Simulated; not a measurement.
# S on Hf(0001): change of the work function, part 2 of 4

Wanted: Δφ(θ) for S/Hf(0001), starting from the fcc site.

Plane-wave DFT, PBE, built-in PAW.

So far, work function, upper face (eV): step 2 (the clean slab) 4.33.

## Step 3: The covered slab, k-mesh 4×4×1, coverage 0.111 ML

System of this step: S/Hf(0001). The cell holds 37 atoms: 36 Hf and 1 S. Its edges and angles: a = 9.600 Å, b = 9.600 Å, c = 27.765 Å, α = 90.0°, β = 90.0°, γ = 60.0°. Vacuum lies along c.

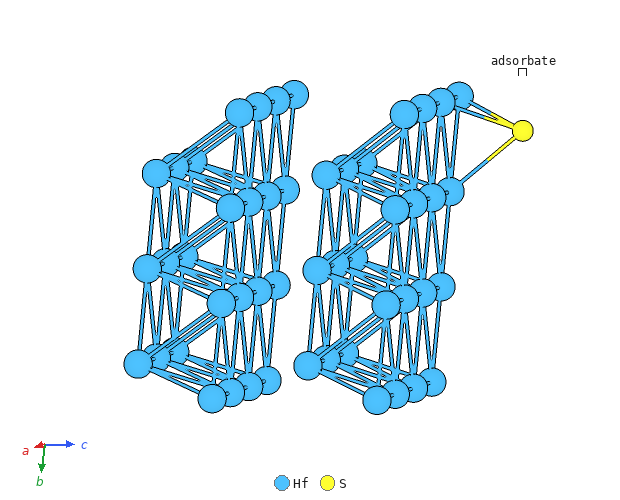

The cell of this step (hafnium blue, sulfur yellow). Some periodic images of atoms are drawn too.

The clean slab as it ended is repeated in the plane and the adsorbate is set on one face; the cell's size fixes the coverage, and the k-mesh shrinks with it to keep the sampling density about even. Adsorbate and upper layers relax, since the dipole depends on the height.

Contents of input.yaml:

```yaml
crystal:
  lattice:
    - [9.6, 0.0, 0.0]
    - [4.8, 8.3138438763, 0.0]
    - [0.0, 0.0, 27.7647417261]
  atoms:
    - { symbol: Hf, position: [0.2222222222, 0.2222222222, 0.3241521239] }
    - { symbol: Hf, position: [0.0, 0.0, 0.4153181079] }
    - { symbol: Hf, position: [0.2222222222, 0.2222222222, 0.5103886146] }
    - { symbol: Hf, position: [0.0, 0.0, 0.596087531] }
    - { symbol: Hf, position: [0.2222222222, 0.5555555556, 0.3241521239] }
    - { symbol: Hf, position: [0.0, 0.3333333333, 0.4153181079] }
    - { symbol: Hf, position: [0.2222222222, 0.5555555556, 0.5103886146] }
    - { symbol: Hf, position: [0.0, 0.3333333333, 0.596087531] }
    - { symbol: Hf, position: [0.2222222222, 0.8888888889, 0.3241521239] }
    - { symbol: Hf, position: [0.0, 0.6666666667, 0.4153181079] }
    - { symbol: Hf, position: [0.2222222222, 0.8888888889, 0.5103886146] }
    - { symbol: Hf, position: [0.0, 0.6666666667, 0.596087531] }
    - { symbol: Hf, position: [0.5555555556, 0.2222222222, 0.3241521239] }
    - { symbol: Hf, position: [0.3333333333, 0.0, 0.4153181079] }
    - { symbol: Hf, position: [0.5555555556, 0.2222222222, 0.5103886146] }
    - { symbol: Hf, position: [0.3333333333, 0.0, 0.596087531] }
    - { symbol: Hf, position: [0.5555555556, 0.5555555556, 0.3241521239] }
    - { symbol: Hf, position: [0.3333333333, 0.3333333333, 0.4153181079] }
    - { symbol: Hf, position: [0.5555555556, 0.5555555556, 0.5103886146] }
    - { symbol: Hf, position: [0.3333333333, 0.3333333333, 0.596087531] }
    - { symbol: Hf, position: [0.5555555556, 0.8888888889, 0.3241521239] }
    - { symbol: Hf, position: [0.3333333333, 0.6666666667, 0.4153181079] }
    - { symbol: Hf, position: [0.5555555556, 0.8888888889, 0.5103886146] }
    - { symbol: Hf, position: [0.3333333333, 0.6666666667, 0.596087531] }
    - { symbol: Hf, position: [0.8888888889, 0.2222222222, 0.3241521239] }
    - { symbol: Hf, position: [0.6666666667, 0.0, 0.4153181079] }
    - { symbol: Hf, position: [0.8888888889, 0.2222222222, 0.5103886146] }
    - { symbol: Hf, position: [0.6666666667, 0.0, 0.596087531] }
    - { symbol: Hf, position: [0.8888888889, 0.5555555556, 0.3241521239] }
    - { symbol: Hf, position: [0.6666666667, 0.3333333333, 0.4153181079] }
    - { symbol: Hf, position: [0.8888888889, 0.5555555556, 0.5103886146] }
    - { symbol: Hf, position: [0.6666666667, 0.3333333333, 0.596087531] }
    - { symbol: Hf, position: [0.8888888889, 0.8888888889, 0.3241521239] }
    - { symbol: Hf, position: [0.6666666667, 0.6666666667, 0.4153181079] }
    - { symbol: Hf, position: [0.8888888889, 0.8888888889, 0.5103886146] }
    - { symbol: Hf, position: [0.6666666667, 0.6666666667, 0.596087531] }
    - { symbol: S, position: [0.1111111111, 0.1111111111, 0.6758478761] }
kpoints:
  mp_grid: { grid: [4, 4, 1] }
hamiltonian:
  xc: pbe
scf:
  occupations: { method: fermi_dirac, width: 0.1 }
  convergence: { dr2_threshold: 1.0e-08 }
efield:
  axis: 3
  dipole_correction: true
  ramp_position: 0.97
  ramp_width: 0.06
relax:
  f_tol: 0.02
  max_steps: 60
  constraints:
    - { sites: [0, 1, 4, 5, 8, 9, 12, 13, 16, 17, 20, 21, 24, 25, 28, 29, 32, 33] }
output:
  write_potential: true
  write_density: true
  volumetric_format: npy
```

Run with:

```bash
dft run input.yaml --threads 4 --pin off --max-ram 16384MiB --backend cpu --events-out ev --progress --plain --runs-dir out
```

Numbers of over 12 decimals in the logs are rounded to 6 here.

Output:

```text
[...]
Crystal: 37 atoms, lattice volume = 2215.985 Å³
Basis set: ecut = 420 eV, 43215 PW (Γ), exchange–correlation on 144×144×384 points (8 copies of the dense FFT grid, shifted against one another)
Bands: 566, of which v1, the nominal top of the filled ones, is band 471 counted from 1 (470 counted from 0)
Symmetry: 6 space group operations
[...]
k-points: 4 of 16 (time reversal used)
[...]
SCF iter   1: F=—  HF=-566857.193671 eV  |F-HF|=—  |Δ(HF+E_count)|=         —  Δρ=6.08e-3  dr2=1.74e1  ethr=1.77e-3  p=-0.212 e·Å  D=-1.73e-2 V/Å  ΔV_dip=0.48 eV  dr2_dipole=2.25e-1  V_vac-E_F(+/−)=4.92/4.44 eV  ⟨swp⟩=13.0  Hψ=7749  notcnv=0  defer=34
[...]
SCF iter  12: F=-566856.675589 eV  HF=-566856.675589 eV  |F-HF|=1.77e-8  |Δ(HF+E_count)|=   1.58e-8  Δρ=2.26e-7  dr2=2.25e-9  ethr=1.06e-12  p=-0.149 e·Å  D=-1.22e-2 V/Å  ΔV_dip=0.34 eV  dr2_dipole=7.54e-11  V_vac-E_F(+/−)=4.71/4.38 eV  ⟨swp⟩=13.5  Hψ=21580  notcnv=0
SCF 1 converged in 12 iterations: F = -566856.675589 eV  dr2 = 2.25e-9
[...]
relax step   1: F+E_penalty+E_count = -566856.67558864 eV  Δ(F+E_penalty+E_count) = +0.000e0 eV  max|allowed force component| = 3.103e0 eV/Å  Δτ_max = 0.0000 Å  (12 SCF iters, accepted)
[...]
SCF iter  11: F=-566857.381940 eV  HF=-566857.381940 eV  |F-HF|=9.78e-9  |Δ(HF+E_count)|=   1.59e-8  Δρ=2.32e-7  dr2=1.87e-9  ethr=1.06e-12  p=-0.073 e·Å  D=-5.92e-3 V/Å  ΔV_dip=0.16 eV  dr2_dipole=3.40e-12  V_vac-E_F(+/−)=4.54/4.37 eV  ⟨swp⟩=12.5  Hψ=20789  notcnv=0
SCF 2 converged in 11 iterations: F = -566857.381940 eV  dr2 = 1.87e-9
[...]
relax step   2: F+E_penalty+E_count = -566857.38194044 eV  Δ(F+E_penalty+E_count) = -7.064e-1 eV  max|allowed force component| = 1.912e0 eV/Å  Δτ_max = 0.1949 Å  (11 SCF iters, accepted)
SCF iter   1: F=—  HF=-566857.688521 eV  |F-HF|=—  |Δ(HF+E_count)|=         —  Δρ=1.76e-3  dr2=3.36e-1  ethr=3.02e-4  p=-0.073 e·Å  D=-5.92e-3 V/Å  ΔV_dip=0.16 eV  dr2_dipole=3.88e-2  V_vac-E_F(+/−)=4.54/4.38 eV  ⟨swp⟩=6.2  Hψ=4584  notcnv=0  defer=54
[...]
SCF iter  10: F=-566857.646434 eV  HF=-566857.646434 eV  |F-HF|=6.75e-9  |Δ(HF+E_count)|=   1.91e-8  Δρ=2.59e-7  dr2=4.57e-9  ethr=1.06e-12  p=-0.020 e·Å  D=-1.62e-3 V/Å  ΔV_dip=0.04 eV  dr2_dipole=5.72e-11  V_vac-E_F(+/−)=4.42/4.37 eV  ⟨swp⟩=12.2  Hψ=21270  notcnv=0
SCF 3 converged in 10 iterations: F = -566857.646434 eV  dr2 = 4.57e-9
[...]
relax step   3: F+E_penalty+E_count = -566857.64643359 eV  Δ(F+E_penalty+E_count) = -2.645e-1 eV  max|allowed force component| = 3.075e-1 eV/Å  Δτ_max = 0.1948 Å  (10 SCF iters, accepted)
[...]
relax step   4: F+E_penalty+E_count = -566857.67603109 eV  Δ(F+E_penalty+E_count) = -2.960e-2 eV  max|allowed force component| = 3.036e-1 eV/Å  Δτ_max = 0.1197 Å  (10 SCF iters, accepted)
[...]
relax step   5: F+E_penalty+E_count = -566857.68814612 eV  Δ(F+E_penalty+E_count) = -1.212e-2 eV  max|allowed force component| = 2.821e-2 eV/Å  Δτ_max = 0.0270 Å  (9 SCF iters, accepted)
SCF iter   1: F=—  HF=-566857.688693 eV  |F-HF|=—  |Δ(HF+E_count)|=         —  Δρ=1.86e-4  dr2=4.88e-3  ethr=4.29e-6  p=-0.016 e·Å  D=-1.27e-3 V/Å  ΔV_dip=0.04 eV  dr2_dipole=2.88e-4  V_vac-E_F(+/−)=4.41/4.37 eV  ⟨swp⟩=3.5  Hψ=2654  notcnv=0  defer=72
[...]
SCF iter   8: F=-566857.688540 eV  HF=-566857.688540 eV  |F-HF|=3.14e-9  |Δ(HF+E_count)|=   3.91e-8  Δρ=2.38e-7  dr2=3.00e-9  ethr=1.06e-12  p=-0.016 e·Å  D=-1.28e-3 V/Å  ΔV_dip=0.04 eV  dr2_dipole=5.56e-11  V_vac-E_F(+/−)=4.41/4.37 eV  ⟨swp⟩=11.5  Hψ=19473  notcnv=0
SCF 6 converged in 8 iterations: F = -566857.688540 eV  dr2 = 3.00e-9
relax step   6: F+E_penalty+E_count = -566857.68854021 eV  Δ(F+E_penalty+E_count) = -3.941e-4 eV  max|allowed force component| = 6.834e-3 eV/Å  Δτ_max = 0.0051 Å  (8 SCF iters, accepted)
NSCF: frozen V_eff on 4 k-points
[...]
SCF converged after 8 iterations
Free energy (F): -566857.688540 eV
[...]
Internal energy: -566855.957984 eV  (E = F + TS)
E sigma→0 (E₀):  -566856.823262 eV
Entropy (-TS):   -1.730557 eV (-46.772 meV/atom)
Fermi energy:    4.631461 eV
Dipole field:    D = -0.001282 V/Å  (p = -0.015702 e·Å, saw-weighted, corrected)
Work function:   Φ+ = 4.4100 eV   Φ− = 4.3744 eV
[...]
--- Forces (eV/Å), atoms counted from 1 ---
  atom   1  Hf     0.00856622     0.00494571     0.65852586
  atom   2  Hf     0.00306287     0.00176835    -0.53658695
  atom   3  Hf    -0.00465182    -0.00268573     0.00006806
  atom   4  Hf     0.00075732     0.00043724    -0.00411133
  atom   5  Hf    -0.00654417     0.00377828     0.66489330
  atom   6  Hf    -0.00000000    -0.00353670    -0.53658695
  atom   7  Hf     0.00330749    -0.00190958    -0.00362200
  atom   8  Hf     0.00000000    -0.00087448    -0.00411133
  atom   9  Hf     0.00000000    -0.00989142     0.65852586
  atom  10  Hf     0.00430944    -0.00248806    -0.77465699
  atom  11  Hf     0.00000000     0.00537146     0.00006806
  atom  12  Hf    -0.00107330     0.00061967     0.00166754
  atom  13  Hf    -0.00000000    -0.00755656     0.66489330
  atom  14  Hf    -0.00306287     0.00176835    -0.53658695
  atom  15  Hf     0.00000000     0.00381916    -0.00362200
  atom  16  Hf    -0.00075732     0.00043724    -0.00411133
  atom  17  Hf     0.00654417     0.00377828     0.66489330
  atom  18  Hf    -0.03420013    -0.01974546    -0.64895507
  atom  19  Hf    -0.00330749    -0.00190958    -0.00362200
  atom  20  Hf     0.00205491     0.00118640     0.00433329
  atom  21  Hf    -0.00629371     0.00363367     0.63846624
  atom  22  Hf     0.00000000     0.03949091    -0.64895507
  atom  23  Hf    -0.00591880     0.00341722    -0.00038938
  atom  24  Hf     0.00000000    -0.00237281     0.00433329
  atom  25  Hf    -0.00856622     0.00494571     0.65852586
  atom  26  Hf     0.00000000     0.00497611    -0.77465699
  atom  27  Hf     0.00465182    -0.00268573     0.00006806
  atom  28  Hf     0.00000000    -0.00123934     0.00166754
  atom  29  Hf     0.00000000    -0.00726735     0.63846624
  atom  30  Hf     0.03420013    -0.01974546    -0.64895507
  atom  31  Hf     0.00000000    -0.00683445    -0.00038938
  atom  32  Hf    -0.00205491     0.00118640     0.00433329
  atom  33  Hf     0.00629371     0.00363367     0.63846624
  atom  34  Hf    -0.00430944    -0.00248806    -0.77465699
  atom  35  Hf     0.00591880     0.00341722    -0.00038938
  atom  36  Hf     0.00107330     0.00061967     0.00166754
  atom  37  S      0.00000000     0.00000000     0.00113021
  max |Σ_I F_I| component: 2.79e-5 eV/Å
--- Band table (eV) ---
  k-point 0: bands = [... 467 lower, 4.6012, 4.6129, 4.6360, 4.6360, 4.6702, 4.6992, 4.6992, 4.7248, ... 91 higher]
  k-point 1: bands = [... 467 lower, 4.5179, 4.5910, 4.6088, 4.6281, 4.6340, 4.6492, 4.6859, 4.7311, ... 91 higher]
  k-point 2: bands = [... 467 lower, 4.4961, 4.5379, 4.5627, 4.6112, 4.6366, 4.6627, 4.7035, 4.7594, ... 91 higher]
  k-point 3: bands = [... 467 lower, 4.4372, 4.5467, 4.5878, 4.6287, 4.6761, 4.6910, 4.7178, 4.7374, ... 91 higher]
--- Relaxed structure (6 steps of the walk, 6 accepted, 0 SCFs on fresh bases) ---
  F+E_penalty+E_count = -566857.68854021 eV   max|allowed force component| = 6.834e-3 eV/Å
  atoms:
    - { symbol: Hf, position: [0.222222, 0.222222, 0.324152] }
    - { symbol: Hf, position: [1.1111101403313755e-11, 1.1111101403313757e-11, 0.415318] }
    - { symbol: Hf, position: [0.221375, 0.221375, 0.511781] }
    - { symbol: Hf, position: [-0.00441376, -0.00441376, 0.598462] }
    - { symbol: Hf, position: [0.222222, 0.555556, 0.324152] }
    - { symbol: Hf, position: [1.1111139786024182e-11, 0.333333, 0.415318] }
    - { symbol: Hf, position: [0.221503, 0.555915, 0.509857] }
    - { symbol: Hf, position: [-0.00441376, 0.342161, 0.598462] }
    - { symbol: Hf, position: [0.222222, 0.888889, 0.324152] }
    - { symbol: Hf, position: [-2.2222168549745902e-11, 0.666667, 0.415318] }
    - { symbol: Hf, position: [0.221375, 0.890583, 0.511781] }
    - { symbol: Hf, position: [-7.474310699545628e-5, 0.666704, 0.595392] }
    - { symbol: Hf, position: [0.555556, 0.222222, 0.324152] }
    - { symbol: Hf, position: [0.333333, 1.1111101403313757e-11, 0.415318] }
    - { symbol: Hf, position: [0.555915, 0.221503, 0.509857] }
    - { symbol: Hf, position: [0.342161, -0.00441376, 0.598462] }
    - { symbol: Hf, position: [0.555556, 0.555556, 0.324152] }
    - { symbol: Hf, position: [0.333333, 0.333333, 0.415318] }
    - { symbol: Hf, position: [0.555915, 0.555915, 0.509857] }
    - { symbol: Hf, position: [0.335563, 0.335563, 0.596009] }
    - { symbol: Hf, position: [0.555556, 0.888889, 0.324152] }
    - { symbol: Hf, position: [0.333333, 0.666667, 0.415318] }
    - { symbol: Hf, position: [0.555951, 0.888691, 0.509460] }
    - { symbol: Hf, position: [0.335563, 0.662207, 0.596009] }
    - { symbol: Hf, position: [0.888889, 0.222222, 0.324152] }
    - { symbol: Hf, position: [0.666667, -2.222223468803194e-11, 0.415318] }
    - { symbol: Hf, position: [0.890583, 0.221375, 0.511781] }
    - { symbol: Hf, position: [0.666704, -7.474310699552356e-5, 0.595392] }
    - { symbol: Hf, position: [0.888889, 0.555556, 0.324152] }
    - { symbol: Hf, position: [0.666667, 0.333333, 0.415318] }
    - { symbol: Hf, position: [0.888691, 0.555951, 0.509460] }
    - { symbol: Hf, position: [0.662207, 0.335563, 0.596009] }
    - { symbol: Hf, position: [0.888889, 0.888889, 0.324152] }
    - { symbol: Hf, position: [0.666667, 0.666667, 0.415318] }
    - { symbol: Hf, position: [0.888691, 0.888691, 0.509460] }
    - { symbol: Hf, position: [0.666704, 0.666704, 0.595392] }
    - { symbol: S, position: [0.111111, 0.111111, 0.658182] }
```

Elapsed: 34 min, on 4 threads of Arm Neoverse V1, shared host; peak memory 9.2 GiB; 2.2 h of CPU time.

Relaxation path:

```
step  energy less that of the first step (eV)  largest force component (eV/Å)
   1                                   0.0000                          3.1029
   2                                  -0.7064                          1.9125
   3                                  -0.9708                          0.3075
   4                                  -1.0004                          0.3036
   5                                  -1.0126                          0.0282
   6                                  -1.0130                          0.0068
```

The run keeps the 6 symmetry operations that it works with, so distortions that break them were not tested.

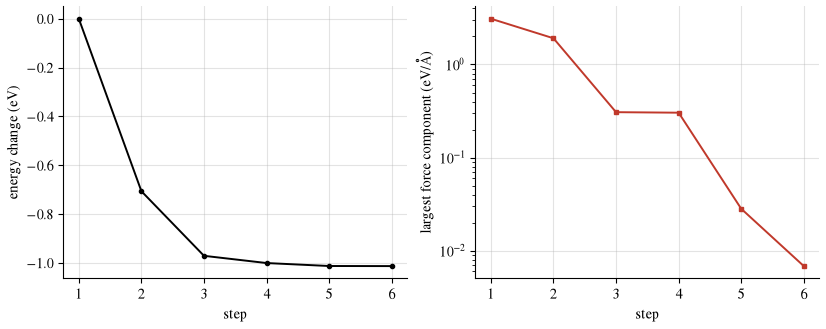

Energy and largest force along the relaxation.

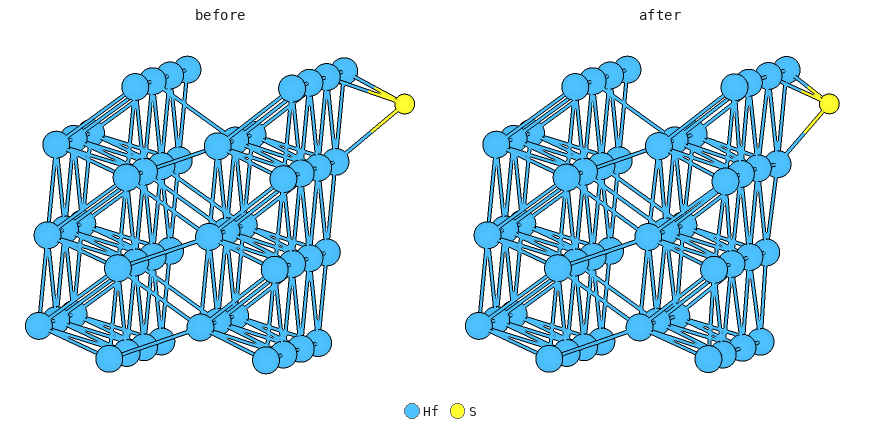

The structure before and after the relaxation, drawn at the same scale.

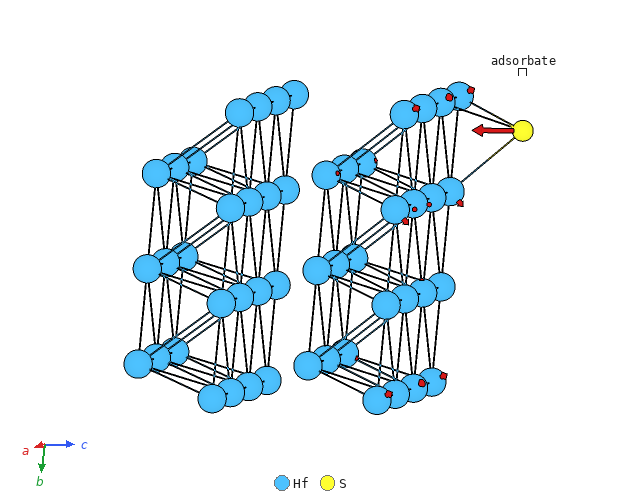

Displacements in the relaxation, exaggerated; the longest in the cell stands for 0.49 Å. Some periodic images of atoms are drawn too.

The atoms that moved most (Å):

```
atom      dx      dy      dz  length
 S37   0.000   0.000  -0.490   0.490
 Hf4  -0.064  -0.037   0.066   0.099
 Hf8   0.000   0.073   0.066   0.099
Hf16   0.064  -0.037   0.066   0.099
 Hf3  -0.012  -0.007   0.039   0.041
Hf11   0.000   0.014   0.039   0.041
Hf27   0.012  -0.007   0.039   0.041
Hf32  -0.032   0.019  -0.002   0.037
```

The relaxed structure:

```
Hf S
1.0
     9.60000    0.00000    0.00000
     4.80000    8.31384    0.00000
     0.00000    0.00000   27.76474
Hf S
36 1
Cartesian
  3.2000 1.8475 9.0000
  0.0000 0.0000 11.5312
  3.1878 1.8405 14.2095
  -0.0636 -0.0367 16.6161
  4.8000 4.6188 9.0000
  1.6000 2.7713 11.5312
  4.7948 4.6218 14.1561
  1.6000 2.8447 16.6161
  6.4000 7.3901 9.0000
  3.2000 5.5426 11.5312
  6.4000 7.4042 14.2095
  3.1995 5.5429 16.5309
  6.4000 1.8475 9.0000
  3.2000 0.0000 11.5312
  6.4000 1.8415 14.1561
  3.2636 -0.0367 16.6161
  8.0000 4.6188 9.0000
  4.8000 2.7713 11.5312
  8.0052 4.6218 14.1561
  4.8321 2.7898 16.5480
  9.6000 7.3901 9.0000
  6.4000 5.5426 11.5312
  9.6028 7.3884 14.1450
  6.4000 5.5055 16.5480
  9.6000 1.8475 9.0000
  6.4000 0.0000 11.5312
  9.6122 1.8405 14.2095
  6.4000 -0.0006 16.5309
  11.2000 4.6188 9.0000
  8.0000 2.7713 11.5312
  11.2000 4.6221 14.1450
  7.9679 2.7898 16.5480
  12.8000 7.3901 9.0000
  9.6000 5.5426 11.5312
  12.7972 7.3884 14.1450
  9.6005 5.5429 16.5309
  1.6000 0.9238 18.2742
```

This step gave:

```
energy at zero smearing        : -566856.8233 eV
work function, upper face      : 4.410 eV
work function, lower face      : 4.374 eV
dipole along the normal        : -0.01570 e·Å
step between the vacuum levels : 0.03561 eV
```

Running mean over 2.5312 Å of the planar mean; the ramp of the sawtooth is left out. Table of electron's electrostatic potential energy less the Fermi level by z:

```
z (Å)  electron's electrostatic potential energy less the Fermi level (eV)
    4                                                                 4.37
    5                                                                 4.35
    6                                                                 4.12
    7                                                                 2.30
    8                                                                -4.04
    9                                                                -7.41
   10                                                                -7.30
   11                                                                -7.26
   12                                                                -7.08
   13                                                                -6.68
   14                                                                -7.21
   15                                                                -7.96
   16                                                                -7.88
   17                                                                -7.06
   18                                                                -1.65
   19                                                                 2.94
   20                                                                 4.16
   21                                                                 4.39
   22                                                                 4.41
   23                                                                 4.41
   24                                                                 4.41
```

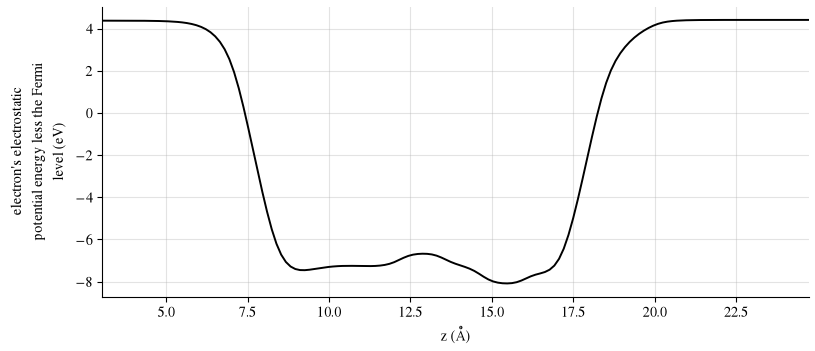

Electron's electrostatic potential energy less the Fermi level against z.

The relaxation took 6 steps and lowered the energy by 1.0 eV; the largest force on the free atoms ends at 0.0068 eV/Å.

The covered face has 4.41 eV, +0.08 eV against the clean one; the bare back face has moved by -0.01 eV, a measure of how thin the slab is.

(Continued in part 3 of 4.)

[Logs are printed without paths, hosts, clocks, repeated set-up lines and the standing remarks that a program may print on its own settings, such as how far it seeks lower states.]

[Hosts, paths, dates, database ids (printed as entryN), source tags and the programs' standing remarks are cut or masked in the printed files.]

[Maps of the electrostatic potential energy from the program leave out the sawtooth potential of an applied field or a dipole correction, so their vacuum need not be flat; planar profiles and work functions include it.]
